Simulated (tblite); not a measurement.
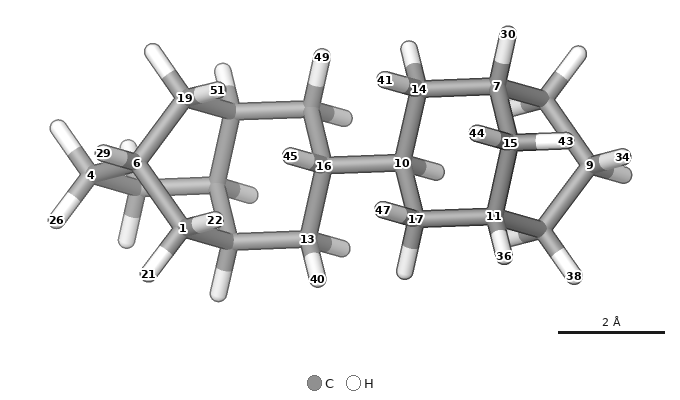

Figure 1. The starting structure (stick view, seen at a tilt; atoms are numbered from 1 in the order of the input). Bond lengths as drawn: C–C 1.54 to 1.55 Å and C–H 1.08 to 1.10 Å.

**C20H32: geometry relaxation (part 1 of 2)**

C20H32, computed with GFN2-xTB geometry optimisation, gas phase (tblite 0.8.0).

Input:
```
{"job": {"kind": "relax", "xc": "GFN2-xTB", "basis": "xTB"}, "charge": 0, "multiplicity": 1}
C     -2.759900     0.138200     1.721200
C     -2.768000     0.142600     0.171300
C     -2.759600     1.593900    -0.335600
C     -4.026600     2.328800     1.716600
C     -4.026900     2.323200     0.181600
C     -2.768100     1.595700     2.235000
C      3.541000    -0.586400    -0.339900
C      3.544300    -0.585400    -1.879700
C      3.543600    -2.046400    -2.396400
C      1.015800    -0.588900    -0.335000
C      2.277600    -2.773600    -0.338700
C      2.277200    -2.774400    -1.881200
C     -1.507000    -0.587400    -0.331600
C      2.281900     0.139400     0.175500
C      3.538700    -2.039200     0.178400
C     -0.244400     0.140600     0.184500
C      1.019000    -2.042400     0.179100
C     -0.243600     1.592800    -0.337600
C     -1.504200     2.326200     1.725300
C     -1.500800     2.325300     0.180900
H     -3.657100    -0.370000     2.087600
H     -1.875700    -0.372300     2.085900
H     -3.651400    -0.369200    -0.178500
H     -2.769000     1.591900    -1.428100
H     -4.025400     3.354600     2.087000
H     -4.922000     1.809600     2.088600
H     -4.025200     3.354300    -0.185800
H     -4.916500     1.811100    -0.183900
H     -2.764200     1.596600     3.325600
H      4.431900    -0.073900     0.030100
H      4.434400    -0.073700    -2.245600
H      2.649000    -0.073000    -2.244300
H      3.539900    -2.044200    -3.487900
H      4.432900    -2.559400    -2.029000
H      1.019800    -0.586300    -1.429900
H      2.280200    -3.797900     0.023800
H      1.388900    -2.258500    -2.248600
H      2.280600    -3.797600    -2.247100
H     -1.502500    -0.592000    -1.426700
H     -1.508400    -1.612400     0.027900
H      2.279600     0.137700     1.272000
H      2.285600     1.162100    -0.181400
H      4.435700    -2.557100    -0.188700
H      3.543500    -2.044800     1.266400
H     -0.246200     0.141700     1.270600
H      0.126700    -2.556500    -0.188500
H      1.021000    -2.044200     1.267600
H     -0.242800     1.598800    -1.424300
H      0.649100     2.110500     0.026900
H     -1.501700     3.352700     2.088100
H     -0.614600     1.803200     2.089200
H     -1.497000     3.353300    -0.185400
```

The first line tells a small driver script what to run in tblite; the rest is the geometry in Å.

Run on 2 CPU threads, shared host.

Run as:
```bash
OMP_NUM_THREADS=2 python <driver script> task.json out
```

Log:
```
step      E/eV     max force
  0   -1611.81885    1.439
  1   -1611.95977    0.567
  2   -1612.01983    0.439
  3   -1612.07371    0.274
  4   -1612.09161    0.281
  5   -1612.11345    0.279
  6   -1612.13568    0.282
  7   -1612.15622    0.238
  8   -1612.16987    0.168
  9   -1612.18315    0.185
 10   -1612.19979    0.207
 11   -1612.21909    0.274
 12   -1612.23486    0.247
 13   -1612.24384    0.140
 14   -1612.24972    0.120
 15   -1612.25590    0.116
 16   -1612.26136    0.124
 17   -1612.26498    0.091
 18   -1612.26754    0.089
 19   -1612.27039    0.090
 20   -1612.27390    0.101
 21   -1612.27753    0.098
 22   -1612.28078    0.080
 23   -1612.28382    0.106
 24   -1612.28689    0.098
 25   -1612.28952    0.089
 26   -1612.29119    0.062
 27   -1612.29219    0.053
 28   -1612.29303    0.049
 29   -1612.29390    0.045
 30   -1612.29471    0.043
 31   -1612.29548    0.042
 32   -1612.29630    0.046
 33   -1612.29723    0.050
 34   -1612.29820    0.053
 35   -1612.29912    0.054
 36   -1612.30001    0.053
 37   -1612.30092    0.057
 38   -1612.30178    0.047
 39   -1612.30251    0.051
 40   -1612.30310    0.060
 41   -1612.30373    0.063
 42   -1612.30452    0.059
 43   -1612.30558    0.060
 44   -1612.30683    0.067
 45   -1612.30808    0.058
 46   -1612.30907    0.043
 47   -1612.30979    0.042
 48   -1612.31037    0.036
 49   -1612.31091    0.041
 50   -1612.31138    0.034
 51   -1612.31173    0.031
 52   -1612.31198    0.026
 53   -1612.31217    0.023
 54   -1612.31235    0.020
```

Trajectory as extended XYZ (Å, eV, eV/Å), 9 of the 24 frames kept, from step=0 to step=54:
```
52
Properties=species:S:1:pos:R:3:forces:R:3 step=0 energy=-1611.81885
C    -2.7599    0.1382    1.7212   -0.5890   0.7560  -0.2300
C    -2.7680    0.1426    0.1713    0.9610   0.2110   0.4860
C    -2.7596    1.5939   -0.3356   -0.3690   0.2780   0.4540
C    -4.0266    2.3288    1.7166    0.2720  -0.4790   0.1400
C    -4.0269    2.3232    0.1816    0.5440  -0.1230  -0.0460
C    -2.7681    1.5957    2.2350    0.1270   0.0470  -0.3880
C     3.5410   -0.5864   -0.3399   -0.4720  -0.2710   0.1180
C     3.5443   -0.5854   -1.8797    0.1940  -0.7580  -0.0270
C     3.5436   -2.0464   -2.3964   -0.7440   0.4630  -0.0760
C     1.0158   -0.5889   -0.3350   -0.0090   0.1500   1.0770
C     2.2776   -2.7736   -0.3387    0.0260   0.7830   0.0010
C     2.2772   -2.7744   -1.8812    0.8410   0.2350   0.0840
C    -1.5070   -0.5874   -0.3316   -0.0820   0.7470   0.1580
C     2.2819    0.1394    0.1755    0.0620  -0.8680  -0.1460
C     3.5387   -2.0392    0.1784   -0.2960   0.0300  -0.2210
C    -0.2444    0.1406    0.1845    0.1110  -0.1200  -1.4300
C     1.0190   -2.0424    0.1791    0.6120   0.1000  -0.5270
C    -0.2436    1.5928   -0.3376   -0.5600  -0.0590   0.6430
C    -1.5042    2.3262    1.7253   -0.5710  -0.2520  -0.1930
C    -1.5008    2.3253    0.1809    0.1050  -0.6700  -0.0040
H    -3.6571   -0.3700    2.0876    0.1690  -0.0060   0.0810
H    -1.8757   -0.3723    2.0859   -0.1620  -0.1380   0.2200
H    -3.6514   -0.3692   -0.1785   -0.3210  -0.1440  -0.2790
H    -2.7690    1.5919   -1.4281    0.0390   0.0430  -0.0360
H    -4.0254    3.3546    2.0870   -0.0620  -0.0850   0.1060
H    -4.9220    1.8096    2.0886    0.2330   0.2280   0.0320
H    -4.0252    3.3543   -0.1858   -0.0630  -0.1800  -0.1090
H    -4.9165    1.8111   -0.1839    0.0230   0.0700  -0.1460
H    -2.7642    1.5966    3.3256   -0.0470   0.0030   0.1140
H     4.4319   -0.0739    0.0301    0.0120   0.0100   0.0930
H     4.4344   -0.0737   -2.2456   -0.0670   0.0410  -0.1270
H     2.6490   -0.0730   -2.2443    0.4100  -0.0070  -0.1620
H     3.5399   -2.0442   -3.4879    0.0830  -0.0440   0.0070
H     4.4329   -2.5594   -2.0290   -0.0650   0.0280  -0.4490
H     1.0198   -0.5863   -1.4299   -0.2650   0.1210   0.3390
H     2.2802   -3.7979    0.0238    0.0020  -0.1560   0.1750
H     1.3889   -2.2585   -2.2486    0.1350  -0.2860  -0.1650
H     2.2806   -3.7976   -2.2471   -0.0710  -0.0730  -0.1500
H    -1.5025   -0.5920   -1.4267    0.0310  -0.0480   0.1050
H    -1.5084   -1.6124    0.0279   -0.2130   0.0010   0.0020
H     2.2796    0.1377    1.2720    0.0050   0.0610  -0.1590
H     2.2856    1.1621   -0.1814    0.1800   0.0900  -0.0170
H     4.4357   -2.5571   -0.1887   -0.2200   0.1210   0.5020
H     3.5435   -2.0448    1.2664    0.0320  -0.0060   0.0760
H    -0.2462    0.1417    1.2706    0.2460  -0.1250  -0.0910
H     0.1267   -2.5565   -0.1885    0.2690  -0.0950   0.1180
H     1.0210   -2.0442    1.2676   -0.0780  -0.0230   0.0590
H    -0.2428    1.5988   -1.4243    0.0520  -0.0220  -0.1140
H     0.6491    2.1105    0.0269   -0.2790   0.0600  -0.1000
H    -1.5017    3.3527    2.0881    0.0480  -0.0240   0.1540
H    -0.6146    1.8032    2.0892   -0.1790   0.3710   0.1590
H    -1.4970    3.3533   -0.1854   -0.0390   0.0140  -0.1130
52
Properties=species:S:1:pos:R:3:forces:R:3 step=3 energy=-1612.07371
C    -2.7748    0.1637    1.7194    0.0210  -0.1600   0.0530
C    -2.7505    0.1544    0.1847   -0.1720   0.0110  -0.1070
C    -2.7673    1.5998   -0.3246    0.0540  -0.0810  -0.0660
C    -4.0125    2.3164    1.7202   -0.1150   0.1310  -0.0430
C    -4.0112    2.3172    0.1844   -0.1250   0.0410   0.0340
C    -2.7674    1.5993    2.2310   -0.0560   0.0050   0.1150
C     3.5298   -0.6025   -0.3381    0.0890   0.0330  -0.0510
C     3.5527   -0.6099   -1.8795    0.0510   0.1530   0.0110
C     3.5264   -2.0344   -2.4070    0.1610  -0.1100  -0.1500
C     1.0174   -0.5864   -0.3064    0.0130  -0.0330  -0.1540
C     2.2863   -2.7536   -0.3404    0.0190  -0.1450  -0.0240
C     2.3049   -2.7690   -1.8808   -0.1300  -0.1390  -0.0240
C    -1.5062   -0.5646   -0.3290   -0.0510  -0.0860  -0.0440
C     2.2836    0.1154    0.1720    0.0430   0.1390   0.0490
C     3.5264   -2.0362    0.1813    0.0890  -0.0190   0.1420
C    -0.2396    0.1382    0.1483   -0.0320   0.0300   0.2380
C     1.0405   -2.0359    0.1690   -0.0610  -0.0350   0.1280
C    -0.2639    1.5876   -0.3275    0.0560   0.0060  -0.1470
C    -1.5265    2.3211    1.7185    0.0720   0.1170   0.0710
C    -1.5074    2.3067    0.1822   -0.0580   0.0900   0.0250
H    -3.6505   -0.3675    2.0926   -0.1070   0.0730   0.0320
H    -1.9013   -0.3722    2.0983   -0.1340   0.0340   0.1210
H    -3.6471   -0.3663   -0.1892    0.1880   0.0990  -0.0120
H    -2.7671    1.5948   -1.4211   -0.0010   0.0180   0.0330
H    -4.0284    3.3421    2.0931    0.0240  -0.0110   0.0620
H    -4.9091    1.8204    2.0931    0.0060  -0.0380   0.0700
H    -4.0275    3.3419   -0.1929    0.0310  -0.0220  -0.0390
H    -4.9077    1.8179   -0.1923    0.0650  -0.0040  -0.0380
H    -2.7666    1.5968    3.3251   -0.0090   0.0190   0.0530
H     4.4218   -0.0789    0.0340   -0.1150  -0.0770   0.0260
H     4.4289   -0.0770   -2.2521    0.0850  -0.0920  -0.0090
H     2.6801   -0.0749   -2.2553    0.0880   0.0410  -0.1070
H     3.5417   -2.0448   -3.4925   -0.0870   0.0620  -0.2250
H     4.4213   -2.5531   -2.0664    0.1080  -0.0580  -0.2460
H     1.0035   -0.5779   -1.3965   -0.0430   0.0300  -0.0540
H     2.2798   -3.7891    0.0307    0.0040   0.1510   0.0220
H     1.4043   -2.2818   -2.2586    0.0370  -0.1010  -0.0910
H     2.2809   -3.7951   -2.2536    0.1280  -0.0030  -0.0040
H    -1.5049   -0.5934   -1.4206   -0.0810   0.0390  -0.0570
H    -1.5239   -1.5984    0.0255   -0.1060   0.1170   0.0160
H     2.2826    0.1400    1.2634    0.0710  -0.0260   0.0640
H     2.2994    1.1505   -0.1788    0.1110  -0.1160  -0.0190
H     4.4234   -2.5513   -0.1550    0.0910  -0.0700   0.1770
H     3.5430   -2.0445    1.2690   -0.1000   0.0450   0.1480
H    -0.2300    0.1323    1.2414    0.0670  -0.0400  -0.0370
H     0.1510   -2.5620   -0.1821    0.1380  -0.0730  -0.0370
H     1.0183   -2.0480    1.2622    0.0560  -0.0520   0.0140
H    -0.2416    1.6002   -1.4204   -0.0590   0.0440  -0.0330
H     0.6258    2.1144    0.0227   -0.1430   0.0710   0.0380
H    -1.5023    3.3453    2.0951   -0.1150   0.0250   0.0060
H    -0.6307    1.8291    2.1007   -0.0500   0.0890   0.1070
H    -1.4985    3.3404   -0.1898   -0.0180  -0.1190  -0.0390
52
Properties=species:S:1:pos:R:3:forces:R:3 step=6 energy=-1612.13568
C    -2.7840    0.1635    1.7233   -0.1020   0.0840   0.0120
C    -2.7538    0.1611    0.1845    0.1450  -0.0250   0.1120
C    -2.7686    1.5983   -0.3226   -0.0730   0.1020   0.0840
C    -4.0175    2.3219    1.7204   -0.0200  -0.0520   0.0920
C    -4.0143    2.3184    0.1874    0.0340   0.0140  -0.0440
C    -2.7738    1.6019    2.2385   -0.0050   0.0080  -0.0680
C     3.5313   -0.6099   -0.3412   -0.0240  -0.0490   0.0290
C     3.5633   -0.6118   -1.8824    0.0440  -0.1400  -0.1100
C     3.5322   -2.0386   -2.4298   -0.0460   0.0340  -0.0260
C     1.0189   -0.5874   -0.3068   -0.0330   0.0320   0.0290
C     2.2941   -2.7535   -0.3426    0.0330   0.1020   0.0240
C     2.3113   -2.7787   -1.8849    0.1640   0.0420  -0.0530
C    -1.5111   -0.5589   -0.3325    0.0100   0.0560   0.0340
C     2.2885    0.1130    0.1750   -0.0140  -0.1140  -0.0490
C     3.5296   -2.0375    0.1971    0.0310  -0.0400  -0.0500
C    -0.2405    0.1387    0.1495    0.0200  -0.0350  -0.1200
C     1.0477   -2.0361    0.1742    0.0460  -0.0100  -0.1210
C    -0.2710    1.5859   -0.3346   -0.0390   0.0270   0.1330
C    -1.5334    2.3296    1.7234   -0.0580  -0.0260   0.0340
C    -1.5147    2.3036    0.1861    0.0680  -0.0450   0.0100
H    -3.6643   -0.3572    2.0988   -0.1570   0.0500  -0.0280
H    -1.9263   -0.3711    2.1213    0.0850  -0.0720   0.0680
H    -3.6304   -0.3567   -0.1992   -0.2060  -0.0980  -0.0760
H    -2.7664    1.5986   -1.4160   -0.0140   0.0050  -0.0530
H    -4.0273    3.3392    2.1047   -0.0110   0.1310   0.0240
H    -4.9045    1.8203    2.1044   -0.0930  -0.0320   0.0160
H    -4.0245    3.3358   -0.2017    0.0150   0.0930  -0.0060
H    -4.8992    1.8187   -0.2019   -0.1050  -0.0700  -0.0070
H    -2.7698    1.5997    3.3327   -0.0380   0.0210   0.0290
H     4.4087   -0.0878    0.0411    0.1590   0.0680   0.0430
H     4.4421   -0.0894   -2.2562    0.1910  -0.0420   0.0380
H     2.7049   -0.0692   -2.2746   -0.0270   0.0480  -0.0290
H     3.5296   -2.0361   -3.5216   -0.1210   0.0720  -0.0070
H     4.4331   -2.5595   -2.1168    0.1440  -0.0820  -0.1140
H     0.9914   -0.5710   -1.3920    0.0690  -0.0390  -0.2030
H     2.2803   -3.7739    0.0390    0.0170  -0.1870   0.0490
H     1.4133   -2.3049   -2.2759   -0.0700  -0.0010  -0.0370
H     2.2989   -3.8004   -2.2577    0.1240  -0.1600   0.0230
H    -1.5164   -0.5885   -1.4248   -0.0400   0.0440  -0.0130
H    -1.5450   -1.5824    0.0278   -0.0140  -0.1440   0.0430
H     2.2937    0.1376    1.2674    0.0440  -0.0280   0.0080
H     2.3201    1.1370   -0.1819    0.0180   0.1530  -0.0570
H     4.4314   -2.5585   -0.1152    0.1140  -0.0620   0.0730
H     3.5280   -2.0373    1.2886   -0.1190   0.0670   0.0070
H    -0.2151    0.1237    1.2324   -0.0590   0.0400   0.2730
H     0.1760   -2.5760   -0.1848   -0.0990  -0.0710  -0.0520
H     1.0249   -2.0565    1.2645    0.0610  -0.0140   0.0650
H    -0.2494    1.6062   -1.4253   -0.0610   0.0090  -0.0560
H     0.5999    2.1271    0.0260    0.0880   0.0670   0.0260
H    -1.5191    3.3502    2.0998   -0.1310   0.1570  -0.0180
H    -0.6414    1.8516    2.1212    0.0840  -0.0270   0.0620
H    -1.5024    3.3245   -0.1987   -0.0290   0.1400  -0.0470
52
Properties=species:S:1:pos:R:3:forces:R:3 step=11 energy=-1612.21909
C    -2.8132    0.1714    1.7401    0.0170  -0.0880  -0.0520
C    -2.7625    0.1613    0.1998   -0.1400   0.0320  -0.0890
C    -2.7787    1.6066   -0.3068    0.0470  -0.0930  -0.0480
C    -4.0348    2.3303    1.7348   -0.0660   0.0950  -0.1180
C    -4.0267    2.3269    0.1926   -0.0520  -0.0040   0.0550
C    -2.7881    1.6115    2.2460   -0.0700   0.0100   0.0640
C     3.5523   -0.6252   -0.3500    0.0730   0.0640  -0.0610
C     3.6014   -0.6323   -1.8987    0.0790   0.1420   0.1330
C     3.5458   -2.0452   -2.4675    0.0780  -0.0650   0.0190
C     1.0209   -0.5895   -0.3207    0.0650  -0.0490  -0.0860
C     2.3176   -2.7634   -0.3510   -0.0200  -0.1380  -0.0500
C     2.3502   -2.8011   -1.8987   -0.1140  -0.1500   0.0860
C    -1.5171   -0.5559   -0.3183   -0.0550  -0.0560   0.0200
C     2.3017    0.1015    0.1552    0.0690   0.1060  -0.0140
C     3.5436   -2.0470    0.2066   -0.0050   0.0330   0.0130
C    -0.2371    0.1373    0.1573   -0.0380   0.0220   0.1550
C     1.0620   -2.0461    0.1535   -0.0260  -0.0330   0.0440
C    -0.2783    1.5936   -0.3177    0.0500  -0.0100  -0.0680
C    -1.5508    2.3490    1.7389   -0.0060   0.0870  -0.0170
C    -1.5207    2.3127    0.1984   -0.0690   0.0530   0.0250
H    -3.7242   -0.3195    2.0918    0.0290   0.0390   0.0100
H    -1.9653   -0.3812    2.1609   -0.1820   0.0400  -0.0720
H    -3.6450   -0.3585   -0.2137    0.1700   0.1050   0.1880
H    -2.7721    1.6053   -1.4052   -0.0210  -0.0060   0.0870
H    -4.0381    3.3550    2.1182   -0.0680  -0.0790  -0.0440
H    -4.9235    1.8225    2.1185    0.0190   0.0810  -0.0380
H    -4.0236    3.3469   -0.2049   -0.0740  -0.0790   0.0910
H    -4.9088    1.8130   -0.2049    0.0510   0.1160   0.0940
H    -2.7890    1.6108    3.3410   -0.0130   0.0170   0.0230
H     4.4272   -0.0892    0.0481   -0.0740  -0.0970  -0.1150
H     4.5098   -0.1324   -2.2430    0.0160  -0.0590  -0.0020
H     2.7573   -0.0604   -2.2992    0.1580  -0.0400   0.0630
H     3.4717   -2.0015   -3.5556   -0.0310   0.0120  -0.0320
H     4.4699   -2.5796   -2.2323   -0.0420   0.0300  -0.0090
H     1.0002   -0.5759   -1.4156   -0.0200   0.0070   0.0910
H     2.2900   -3.7894    0.0478    0.0510   0.1180  -0.1280
H     1.4323   -2.3554   -2.2984    0.1250  -0.1180   0.0610
H     2.3689   -3.8379   -2.2456    0.0710   0.0410   0.0100
H    -1.5411   -0.5679   -1.4140    0.0410  -0.0130   0.0870
H    -1.5671   -1.5908    0.0325    0.0990   0.1030  -0.0390
H     2.3177    0.1238    1.2507   -0.0230  -0.0180  -0.0760
H     2.3471    1.1382   -0.1930   -0.0500  -0.1380  -0.0110
H     4.4659   -2.5799   -0.0352   -0.0690   0.0420  -0.0450
H     3.4717   -2.0064    1.2973    0.0190  -0.0060  -0.0340
H    -0.2178    0.1257    1.2549    0.0250  -0.0170  -0.1730
H     0.1894   -2.6033   -0.1974    0.0600   0.0970  -0.0050
H     1.0515   -2.0689    1.2511   -0.0090   0.0120  -0.1410
H    -0.2781    1.6155   -1.4145    0.0240  -0.0110   0.1070
H     0.5927    2.1526    0.0308    0.0010  -0.1060  -0.0190
H    -1.5846    3.3838    2.0923    0.0070  -0.0660  -0.0030
H    -0.6492    1.8912    2.1596   -0.1180   0.1310  -0.0680
H    -1.5141    3.3347   -0.2096    0.0110  -0.0960   0.1330
```

Timing: the GFN2-xTB geometry optimisation behind this (52 atoms in its input) took 1.5 s (wall time) on 2 threads of Arm Neoverse V1, with a peak memory of 0.16 GiB. The machine was shared, so the time is rough.
